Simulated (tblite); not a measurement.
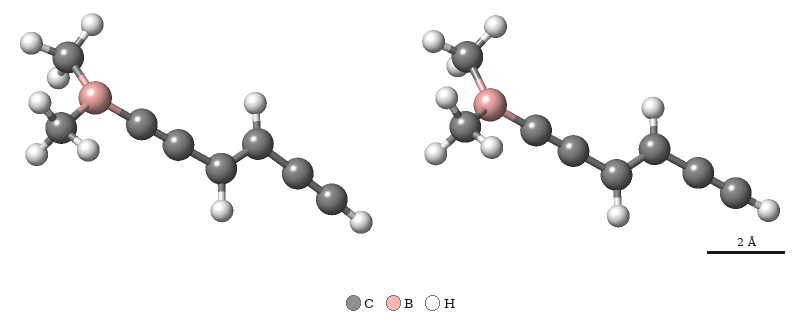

Two geometries of C₈H₉B, drawn at one scale. One is the start of a relaxation, the other its converged end. A ball-and-stick model, seen from a free direction.

Computed with GFN2-xTB geometry optimisation, gas phase (tblite). 

**Which one is relaxed?**

The right one is the relaxed one. Over 85 geometry steps the energy falls by 43.9 kJ/mol. An H atom moves most after the best rigid fit: 0.39 Å. By element the largest moves are H 0.39 Å, B 0.31 Å, C 0.28 Å. Near-neighbour distances that change, for instance: C–H 1.129 → 1.088 Å, B–C 1.543 → 1.503 Å, C–C 1.430 → 1.401 Å, C–C 1.225 → 1.202 Å. Bond angles that change, for instance: C–C–H 124.8° → 116.4°, B–C–H 106.4° → 113.7°, H–C–H 113.6° → 106.5°.

Cost: the GFN2-xTB geometry optimisation behind this (18 atoms in its input) took 0.46 s of wall time on one thread of Arm Neoverse V2, with a peak memory of 0.18 GiB. The host was shared, so the time is rough.
